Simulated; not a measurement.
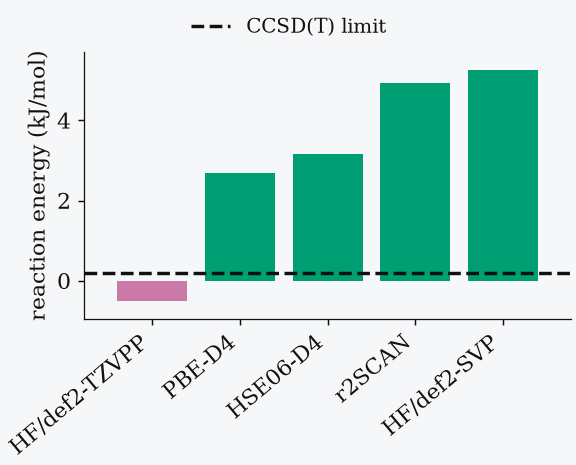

Electronic reaction energy of SiPH₅ ([SiH3]P) + SiH₄Se₂ ([SeH][SiH2][SeH]) → SiPH₅Se₂ (P[Se][SiH2][SeH]) + SiH₄ ([SiH4]) (SMILES in brackets) at several levels (functionals in def2-TZVPP unless a basis is named), isolated molecules at PBE0-D4 triple-zeta geometries, minima by their frequencies, no zero-point or thermal terms. The line is frozen-core CCSD(T) at the basis limit (MP2 extrapolated from triple and quadruple zeta, plus CCSD(T) less MP2 in a smaller set). No dispersion term is added to r2SCAN. The distance of HF/def2-SVP to the limit includes basis error.

Question: What do zero-point energy and temperature add?

Answer: Zero-point change −0.2 kJ/mol; at 298.15 K and 1 bar the CCSD(T) limit plus thermal terms gives an enthalpy of reaction of 1.7 and a free energy of 5.4 kJ/mol (harmonic PBE0-D4 modes, ideal gas).

Question: Give the values.

Answer:
```csv
level,kJ/mol,less CCSD(T) limit
HF/def2-TZVPP,−0.5,−0.7
PBE-D4,2.7,2.5
HSE06-D4,3.2,3.0
r2SCAN,4.9,4.7
HF/def2-SVP,5.2,5.0
CCSD(T) limit,0.2,0.0
```

Caveats: no scalar relativity up to krypton; outer-core shells are correlated without core-valence functions, which makes the correlated values less sure; one conformer of each flexible molecule.
